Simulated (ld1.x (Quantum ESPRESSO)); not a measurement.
# Rh: generating and testing a PAW potential

Do these settings give a usable potential? It is generated, then checked for transferability, scattering, ghosts and hardness.

Method: ld1.x (Quantum ESPRESSO) 7.5, PBE, scalar-relativistic.

## 1. The design

The settings as typed:

| Quantity | Value |
| --- | --- |
| element | rhodium (Rh, Z = 45) |
| type | PAW |
| frozen core | [Ar] 3d10 |
| valence charge | 17 |
| reference configuration | 4s2 4p6 4d8 5s1 5p0 |
| partial waves | 4s (bound): rcut 1.30, rcutus 1.70 bohr; 5s (bound): rcut 1.30, rcutus 1.70 bohr; 4p (bound): rcut 1.75, rcutus 1.90 bohr; 5p (bound, empty): rcut 1.75, rcutus 1.90 bohr; 4d (bound): rcut 1.20, rcutus 1.45 bohr; 4d channel at 2.85 Ry: rcut 1.20, rcutus 1.45 bohr |
| local potential | all-electron potential smoothed inside 1.65 bohr (lloc = -1) |
| core correction | Bessel-smoothed model core, default radius (core density twice the valence density) |
| augmentation charge | PSQ, inside the norm-conserving radii |

The nodes and maxima of the atom's own shells, from an earlier all-electron run, set the scale for the radii.

All-electron outer shells of the reference configuration (PBE, scalar-relativistic, ld1.x):

```
shell  level (eV)  outermost node (bohr)  outermost maximum (bohr)
   3p     -482.86                   0.15                      0.34
   3d     -300.61                      –                      0.29
   4s      -82.49                   0.47                      0.88
   4p      -50.42                   0.47                      0.94
   4d       -5.94                   0.46                      1.14
   5s       -4.30                   1.19                      2.63
   5p       -0.85                   1.35                      3.93
```

## 2. Generating the potential

Contents of Rh.in:

```
 &input
   title='Rh', zed=45., rel=1, dft='PBE', iswitch=3,
   config='[Kr] 4d8 5s1 5p0',
   nld=3, rlderiv=2.05, eminld=-8.0, emaxld=5.0, deld=0.04
 /
 &inputp
   pseudotype=3, lpaw=.true., tm=.true., lloc=-1, rcloc=1.65,
   nlcc=.true., new_core_ps=.true.,
   which_augfun='PSQ', rmatch_augfun_nc=.true.,
   file_pseudopw='Rh.UPF', file_wfcaegen='ae.wfc', file_wfcncgen='nc.wfc', file_beta='beta', file_chi='chi', file_wfcusgen='us.wfc'
 /
6
4S  1  0   2.00   0.00  1.30  1.70  0.0
5S  2  0   1.00   0.00  1.30  1.70  0.0
4P  2  1   6.00   0.00  1.75  1.90  0.0
5P  3  1   0.00   0.00  1.75  1.90  0.0
4D  3  2   8.00   0.00  1.20  1.45  0.0
4D  3  2   0.00   2.85  1.20  1.45  0.0
 &test
   configts(1)='4s2 4p6 4d8 5s1 5p0'
 /
```

Launch:

```console
ld1.x < Rh.in > Rh.out
```

The output, Rh.out (without the banner and most projector matrices):

```text
     Program LD1 v.7.5
     --------------------------- All-electron run ----------------------------

     Rh
     scalar relativistic calculation

     atomic number is 45.00
     dft =PBE   lsd =0 sic =0 latt =0  beta=0.20 tr2=1.0E-14
     Exchange-correlation= PBE
                           (   1   4   3   4   0   0   0)
     mesh =1233 r(mesh) =  98.82371 a.u. xmin = -7.00 dx = 0.01250
     1 Ry =  13.60569312 eV, c = 137.03599908

     n l     nl                  e(Ry)          e(Ha)          e(eV)
     1 0     1S 1( 2.00)     -1693.3289      -846.6645    -23038.9134
     2 0     2S 1( 2.00)      -245.4905      -122.7453     -3340.0684
     2 1     2P 1( 6.00)      -220.0045      -110.0023     -2993.3141
     3 0     3S 1( 2.00)       -43.8678       -21.9339      -596.8524
     3 1     3P 1( 6.00)       -35.4892       -17.7446      -482.8551
     4 0     4S 1( 2.00)        -6.0632        -3.0316       -82.4943
     4 1     4P 1( 6.00)        -3.7058        -1.8529       -50.4205
     3 2     3D 1(10.00)       -22.0941       -11.0470      -300.6054
     4 2     4D 1( 8.00)        -0.4366        -0.2183        -5.9401
     5 0     5S 1( 1.00)        -0.3160        -0.1580        -4.3000
     5 1     5P 1( 0.00)        -0.0625        -0.0313        -0.8508

     final scf error:  2.7E-15 reached in  34 iterations

     Etot =   -9568.237170 Ry,   -4784.118585 Ha, -130182.498656 eV

     Ekin =    9909.476171 Ry,    4954.738085 Ha,  134825.291786 eV
     Encl =  -23095.705631 Ry,  -11547.852816 Ha, -314233.083280 eV
     Eh   =    3894.991096 Ry,    1947.495548 Ha,   52994.053563 eV
     Exc  =    -276.998804 Ry,    -138.499402 Ha,   -3768.760725 eV

     normalization and overlap integrals

     s(1S/1S) =  1.000000  <r> =   0.0326  <r2> =    0.0014  r(max) =   0.0211
     s(2S/2S) =  1.000000  <r> =   0.1419  <r2> =    0.0237  r(max) =   0.1201
     s(2P/2P) =  1.000000  <r> =   0.1237  <r2> =    0.0187  r(max) =   0.0959
     s(3S/3S) =  1.000000  <r> =   0.3906  <r2> =    0.1746  r(max) =   0.3520
     s(3P/3P) =  1.000000  <r> =   0.3905  <r2> =    0.1772  r(max) =   0.3433
     s(4S/4S) =  1.000000  <r> =   0.9803  <r2> =    1.0896  r(max) =   0.8766
     s(4P/4P) =  1.000000  <r> =   1.0819  <r2> =    1.3435  r(max) =   0.9449
     s(3D/3D) =  1.000000  <r> =   0.3704  <r2> =    0.1640  r(max) =   0.2918
     s(4D/4D) =  1.000000  <r> =   1.5921  <r2> =    3.1759  r(max) =   1.1398
     s(5S/5S) =  1.000000  <r> =   3.3065  <r2> =   12.7169  r(max) =   2.6336
     s(5P/5P) =  1.000000  <r> =   5.3143  <r2> =   34.1679  r(max) =   3.9288

     ------------------------ End of All-electron run ------------------------

     --------------------- Generating PAW atomic setup --------------------

      Generating local potential from pseudized AE potential:
      Matching radius rcloc =   1.6500

      Local pseudo, rcloc= 1.638 Estimated cut-off energy=     9.46 Ry

      Computing core charge for nlcc:

       r > 0.64 : true rho core
      Core charge pseudized with two Bessel functions
      Integrated core pseudo-charge :  16.50
      Wfc-us  4S rcutus= 1.679  Estimated cut-off energy=    19.80 Ry
      Wfc-us  5S rcutus= 1.679  Estimated cut-off energy=    40.18 Ry
      Wfc-us  4P rcutus= 1.903  Estimated cut-off energy=    23.95 Ry
      Wfc-us  5P rcutus= 1.903  Estimated cut-off energy=    44.76 Ry
      Wfc-us  4D rcutus= 1.445  Estimated cut-off energy=    54.36 Ry
      Wfc-us  4D rcutus= 1.445  Estimated cut-off energy=    71.33 Ry

     Required augmentation: PSQ   radius:    1.900000

     Q pseudized with Bessel functions
     Expected ecutrho=     270.2091 due to l1=  2   l2=  2

     Estimated PAW energy = -469.639776 Ryd

     The PAW screened D coefficients
     5.58691     3.63561     0.00000     0.00000     0.00000     0.00000
     3.63561     1.60151     0.00000     0.00000     0.00000     0.00000
     0.00000     0.00000    -1.45609     0.56901     0.00000     0.00000
     0.00000     0.00000     0.56901     0.11265     0.00000     0.00000
     0.00000     0.00000     0.00000     0.00000    -0.68173    -0.56619
     0.00000     0.00000     0.00000     0.00000    -0.56619    -0.45808

     The PAW descreened D coefficients (US)
    -0.09243    -0.77078     0.00000     0.00000     0.00000     0.00000
    -0.77078    -1.12189     0.00000     0.00000     0.00000     0.00000
     0.00000     0.00000     4.18303    -0.58499     0.00000     0.00000
     0.00000     0.00000    -0.58499    -1.15960     0.00000     0.00000
     0.00000     0.00000     0.00000     0.00000    -0.15780    -0.06718
     0.00000     0.00000     0.00000     0.00000    -0.06718     0.01794

     ------------------- End of pseudopotential generation -------------------

     [... the all-electron block is printed once more ...]


     Computing logarithmic derivative in   2.03828
     Computing logarithmic derivative in   2.03828
     Computing the partial wave expansion
     R is outside the sphere for l=    0 j= 0.00
     R is outside the sphere for l=    0 j= 0.00
     R is outside the sphere for l=    1 j= 0.00
     R is outside the sphere for l=    1 j= 0.00
     R is outside the sphere for l=    2 j= 0.00
     R is outside the sphere for l=    2 j= 0.00

     ---------------------- Testing the pseudopotential ----------------------

     Rh
     scalar relativistic calculation

     atomic number is 45.00   valence charge is 17.00
     dft = SLA  PW   PBX  PBC   lsd =0 sic =0 latt =0  beta=0.20 tr2=1.0E-14
     mesh =1233 r(mesh) =  98.82371 xmin = -7.00 dx = 0.01250

     n l     nl             e AE (Ry)        e PS (Ry)    De AE-PS (Ry)
     1 0     4S   1( 2.00)       -6.06322       -6.06320       -0.00002
     2 1     4P   1( 6.00)       -3.70584       -3.70582       -0.00002
     3 2     4D   1( 8.00)       -0.43659       -0.43658       -0.00001
     2 0     5S   1( 1.00)       -0.31604       -0.31604       -0.00000
     3 1     5P   1( 0.00)       -0.06254       -0.06253       -0.00000

     eps = 7.5E-15  iter =  5

     Etot =   -9568.237170 Ry,   -4784.118585 Ha, -130182.498656 eV
     Etotps =  -469.639792 Ry,    -234.819896 Ha,   -6389.774888 eV

     Ekin =     300.723897 Ry,     150.361949 Ha,    4091.557058 eV
     Encl =    -683.492068 Ry,    -341.746034 Ha,   -9299.383324 eV
     Ehrt =     190.127288 Ry,      95.063644 Ha,    2586.813529 eV
     Ecxc =    -276.998909 Ry,    -138.499455 Ha,   -3768.762152 eV
     (Ecc =     -72.400112 Ry,     -36.200056 Ha,    -985.053705 eV)

     ---------------------- End of pseudopotential test ----------------------
```

Wall time 2.2 s (1 thread of Neoverse-V1, shared host). (Generation and the later configuration tests together.)

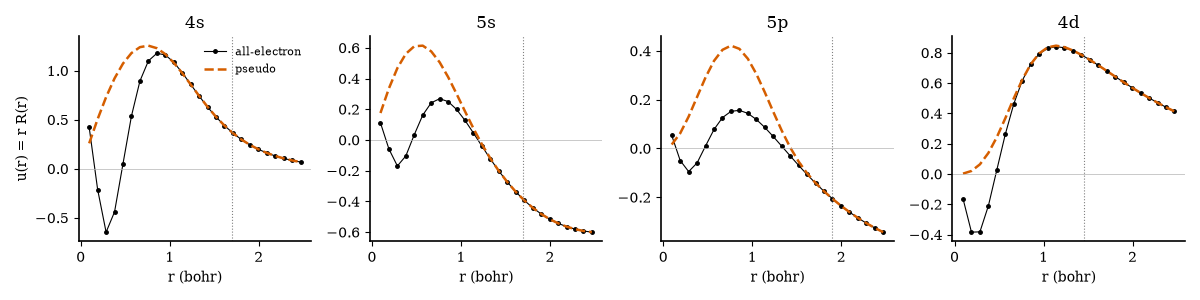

Bound waves of the atom and their pseudo partners (4s, 5s, 5p, 4d), with the matching radii dotted. The curves join 26 sampled radii, too few to resolve the innermost nodes.

## 3. Configuration tests

Contents of Rh.test.in:

```
 &input
   title='Rh', zed=45., rel=1, dft='PBE', iswitch=2,
   config='[Kr] 4d8 5s1 5p0'
 /
 &test
   file_pseudo='Rh.UPF', nconf=8,
   configts(1)='4s2 4p6 4d8 5s1 5p0',
   configts(2)='4s2 4p6 4d8 5s0 5p0',
   configts(3)='4s2 4p6 4d7 5s0 5p0',
   configts(4)='4s2 4p6 4d6 5s0 5p0',
   configts(5)='4s2 4p6 4d9 5s0 5p0',
   configts(6)='4s2 4p6 4d5 5s0 5p0',
   configts(7)='4s2 4p6 4d8 5s0 5p1',
   configts(8)='4s2 4p5 4d8 5s1 5p0'
 /
```

Launch:

```console
ld1.x < Rh.test.in > Rh.test.out
```

Rh.test.out, the pseudopotential blocks:

```text
     ---------------------- Testing the pseudopotential ----------------------

     Rh
     scalar relativistic calculation

     atomic number is 45.00   valence charge is 17.00
     dft =SLA  PW   PBX  PBC   lsd =0 sic =0 latt =0  beta=0.20 tr2=1.0E-14
     mesh =1233 r(mesh) =  98.82371 xmin = -7.00 dx = 0.01250

     n l     nl             e AE (Ry)        e PS (Ry)    De AE-PS (Ry)
     1 0     4S   1( 2.00)       -6.06322       -6.06320       -0.00002
     2 1     4P   1( 6.00)       -3.70584       -3.70582       -0.00002
     3 2     4D   1( 8.00)       -0.43659       -0.43658       -0.00001
     2 0     5S   1( 1.00)       -0.31604       -0.31604       -0.00000
     3 1     5P   1( 0.00)       -0.06254       -0.06253       -0.00000

     eps = 7.5E-15  iter =  5

     Etot =   -9568.237171 Ry,   -4784.118586 Ha, -130182.498677 eV
     Etotps =  -469.639792 Ry,    -234.819896 Ha,   -6389.774888 eV

     Ekin =     300.723897 Ry,     150.361949 Ha,    4091.557058 eV
     Encl =    -683.492068 Ry,    -341.746034 Ha,   -9299.383324 eV
     Ehrt =     190.127288 Ry,      95.063644 Ha,    2586.813529 eV
     Ecxc =    -276.998909 Ry,    -138.499455 Ha,   -3768.762152 eV
     (Ecc =     -72.400112 Ry,     -36.200056 Ha,    -985.053705 eV)

     ---------------------- End of pseudopotential test ----------------------

     ---------------------- Testing the pseudopotential ----------------------

     Rh
     [...]
     n l     nl             e AE (Ry)        e PS (Ry)    De AE-PS (Ry)
     1 0     4S   1( 2.00)       -6.62848       -6.62645       -0.00203
     2 1     4P   1( 6.00)       -4.27358       -4.27281       -0.00078
     3 2     4D   1( 8.00)       -0.99835       -0.99784       -0.00051
     2 0     5S   1( 0.00)       -0.79233       -0.79255        0.00022
     3 1     5P   1( 0.00)       -0.45522       -0.45545        0.00023

     eps = 6.6E-15  iter = 11

     Etot =   -9567.688836 Ry,   -4783.844418 Ha, -130175.038199 eV
     Etotps =  -469.091231 Ry,    -234.545615 Ha,   -6382.311330 eV
     dEtot_ae =       0.548335 Ry
     dEtot_ps =       0.548561 Ry,   Delta E=      -0.000226 Ry

     [...]
     ---------------------- End of pseudopotential test ----------------------

     ---------------------- Testing the pseudopotential ----------------------

     Rh
     [...]
     n l     nl             e AE (Ry)        e PS (Ry)    De AE-PS (Ry)
     1 0     4S   1( 2.00)       -7.60381       -7.60987        0.00606  !
     2 1     4P   1( 6.00)       -5.23634       -5.23868        0.00234
     3 2     4D   1( 7.00)       -1.89203       -1.89448        0.00245
     2 0     5S   1( 0.00)       -1.44603       -1.44584       -0.00019
     3 1     5P   1( 0.00)       -1.01309       -1.01865        0.00556  !

     eps = 4.3E-15  iter = 10

     Etot =   -9566.254826 Ry,   -4783.127413 Ha, -130155.527503 eV
     Etotps =  -467.656604 Ry,    -233.828302 Ha,   -6362.792246 eV
     dEtot_ae =       1.982345 Ry
     dEtot_ps =       1.983188 Ry,   Delta E=      -0.000843 Ry

     [...]
     ---------------------- End of pseudopotential test ----------------------

     ---------------------- Testing the pseudopotential ----------------------

     Rh
     [...]
     n l     nl             e AE (Ry)        e PS (Ry)    De AE-PS (Ry)
     1 0     4S   1( 2.00)       -8.71237       -8.73747        0.02510  !
     2 1     4P   1( 6.00)       -6.32630       -6.33803        0.01173  !
     3 2     4D   1( 6.00)       -2.90402       -2.91659        0.01258  !
     2 0     5S   1( 0.00)       -2.18179       -2.18261        0.00082
     3 1     5P   1( 0.00)       -1.66334       -1.68959        0.02625  !

     eps = 8.6E-15  iter = 13

     Etot =   -9563.865762 Ry,   -4781.932881 Ha, -130123.022630 eV
     Etotps =  -465.260619 Ry,    -232.630310 Ha,   -6330.193206 eV
     dEtot_ae =       4.371409 Ry
     dEtot_ps =       4.379173 Ry,   Delta E=      -0.007764 Ry

     [...]
     ---------------------- End of pseudopotential test ----------------------

     ---------------------- Testing the pseudopotential ----------------------

     Rh
     [...]
     n l     nl             e AE (Ry)        e PS (Ry)    De AE-PS (Ry)
     1 0     4S   1( 2.00)       -5.83660       -5.83309       -0.00350
     2 1     4P   1( 6.00)       -3.48754       -3.48706       -0.00048
     3 2     4D   1( 9.00)       -0.26411       -0.26390       -0.00021
     2 0     5S   1( 0.00)       -0.24695       -0.24766        0.00071
     3 1     5P   1( 0.00)       -0.03033       -0.03060        0.00026

     eps = 8.6E-15  iter = 12

     Etot =   -9568.304006 Ry,   -4784.152003 Ha, -130183.408011 eV
     Etotps =  -469.705913 Ry,    -234.852956 Ha,   -6390.674504 eV
     dEtot_ae =      -0.066835 Ry
     dEtot_ps =      -0.066121 Ry,   Delta E=      -0.000714 Ry

     [...]
     ---------------------- End of pseudopotential test ----------------------

     ---------------------- Testing the pseudopotential ----------------------

     Rh
     [...]
     n l     nl             e AE (Ry)        e PS (Ry)    De AE-PS (Ry)
     1 0     4S   1( 2.00)       -9.92669       -9.98629        0.05960  !
     2 1     4P   1( 6.00)       -7.51698       -7.54680        0.02982  !
     3 2     4D   1( 5.00)       -4.01245       -4.04686        0.03441  !
     2 0     5S   1( 0.00)       -2.98604       -2.99101        0.00497
     3 1     5P   1( 0.00)       -2.38906       -2.46406        0.07499  !

     eps = 5.1E-15  iter = 14

     Etot =   -9560.415259 Ry,   -4780.207630 Ha, -130076.076148 eV
     Etotps =  -461.787455 Ry,    -230.893728 Ha,   -6282.938404 eV
     dEtot_ae =       7.821912 Ry
     dEtot_ps =       7.852337 Ry,   Delta E=      -0.030425 Ry

     [...]
     ---------------------- End of pseudopotential test ----------------------

     ---------------------- Testing the pseudopotential ----------------------

     Rh
     [...]
     n l     nl             e AE (Ry)        e PS (Ry)    De AE-PS (Ry)
     1 0     4S   1( 2.00)       -6.19187       -6.18946       -0.00241
     2 1     4P   1( 6.00)       -3.83568       -3.83426       -0.00142
     3 2     4D   1( 8.00)       -0.56190       -0.56106       -0.00084
     2 0     5S   1( 0.00)       -0.40213       -0.40219        0.00006
     3 1     5P   1( 1.00)       -0.12566       -0.12565       -0.00002

     eps = 7.6E-15  iter = 13

     Etot =   -9567.972325 Ry,   -4783.986162 Ha, -130178.895262 eV
     Etotps =  -469.374855 Ry,    -234.687427 Ha,   -6386.170232 eV
     dEtot_ae =       0.264846 Ry
     dEtot_ps =       0.264937 Ry,   Delta E=      -0.000091 Ry

     [...]
     ---------------------- End of pseudopotential test ----------------------

     ---------------------- Testing the pseudopotential ----------------------

     Rh
     [...]
     n l     nl             e AE (Ry)        e PS (Ry)    De AE-PS (Ry)
     1 0     4S   1( 2.00)       -7.03611       -7.04339        0.00728  !
     2 1     4P   1( 5.00)       -4.65642       -4.65806        0.00163
     3 2     4D   1( 8.00)       -1.29264       -1.29485        0.00221
     2 0     5S   1( 1.00)       -0.90178       -0.90140       -0.00038
     3 1     5P   1( 0.00)       -0.52739       -0.53227        0.00489

     eps = 4.8E-15  iter = 10

     Etot =   -9564.074649 Ry,   -4782.037324 Ha, -130125.864680 eV
     Etotps =  -465.474441 Ry,    -232.737220 Ha,   -6333.102395 eV
     dEtot_ae =       4.162522 Ry
     dEtot_ps =       4.165351 Ry,   Delta E=      -0.002829 Ry

     [...]
     ---------------------- End of pseudopotential test ----------------------
```

The tests as a table, with energies relative to 4s2 4p6 4d8 5s1 5p0.

```csv
valence configuration,charge,ΔE all-electron (eV),error AE − PS (meV)
4s2 4p6 4d8 5s0 5p0,+1,7.460,-3.1
4s2 4p6 4d7 5s0 5p0,+2,26.971,-11
4s2 4p6 4d6 5s0 5p0,+3,59.476,-106
4s2 4p6 4d9 5s0 5p0,0,-0.909,-9.7
4s2 4p6 4d5 5s0 5p0,+4,106.423,-414
4s2 4p6 4d8 5s0 5p1,0,3.603,-1.2
4s2 4p5 4d8 5s1 5p0,+1,56.634,-38
```

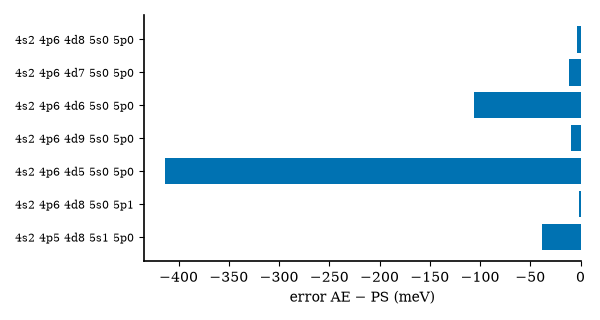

Error of the potential in each test configuration.

## 4. Logarithmic derivatives

Taken from the files of the generation run. The phase is arctan(r·u′/u) with u = r·R, unwrapped, with energies in Ry. A pole is an energy at which the radial function vanishes at the test radius. The pseudo phase is shifted by a multiple of π to meet the all-electron one at the reference energy. Levels narrower than the energy grid can be missing from the poles. Left out: p, where the overlap operator is not positive , so their phases aren't trusted. The last column is the largest difference on the grid between −1 and +1 Ry.

| channel | radius (bohr) | reference (Ry) | poles AE | poles PS | window around the reference with phases within 0.05 rad (Ry) | largest difference near zero (rad) |
| --- | --- | --- | --- | --- | --- | --- |
| s | 2.04 | -0.32 | -5.91 | -5.91 | the whole range | 0.001 |
| d | 2.04 | -0.44 | 0.55 | 0.55 | the whole range | 0.000 |

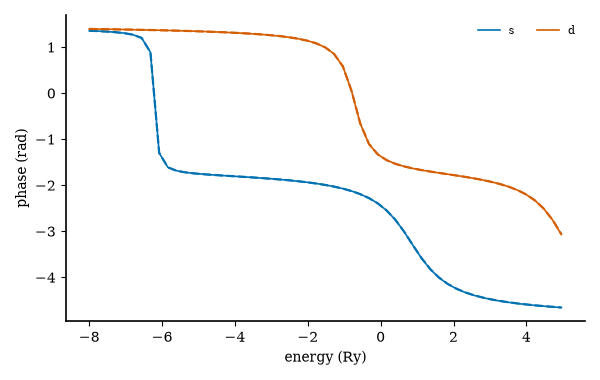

Phases by channel: all-electron solid, pseudo dashed.

## 5. Plane-wave convergence, by spherical Bessel functions

This step uses the generator's waves and projectors in a separate script. Basis: spherical Bessel functions vanishing at 20 bohr, q² up to the cutoff; potential fixed at the reference.

No cutoffs are read. The overlap operator is not positive in p (lowest eigenvalue -1.482), so the test is not defined there. The ghost test is not conclusive.

## 6. Results

| quantity | value |
| --- | --- |
| cutoffs | not determined |
| bound ghosts | not determined |
| largest test error (AE − PS) | -414 meV, for 4s2 4p6 4d5 5s0 5p0 |
| largest phase difference near zero energy, channels read | 0.001 rad |
| lowest eigenvalue of the overlap (Bessel basis) | -1.482 (p) |
| density cutoff estimated by the generator | 270 Ry |

In words: The overlap operator is not positive definite in p, so a plane-wave run would break down once the basis is large enough. By total energies transferability is poor: the largest error is 414 meV on 106.4 eV, for 4s2 4p6 4d5 5s0 5p0. That test lies far up in energy; among those under 40 eV, nearer to bonding, the largest error is 11 meV. No cutoffs are read. Ghosts could not be judged. Near zero energy the phases of the channels with partial waves that could be evaluated agree within 0.001 rad. All of this concerns the isolated atom, not yet a solid.
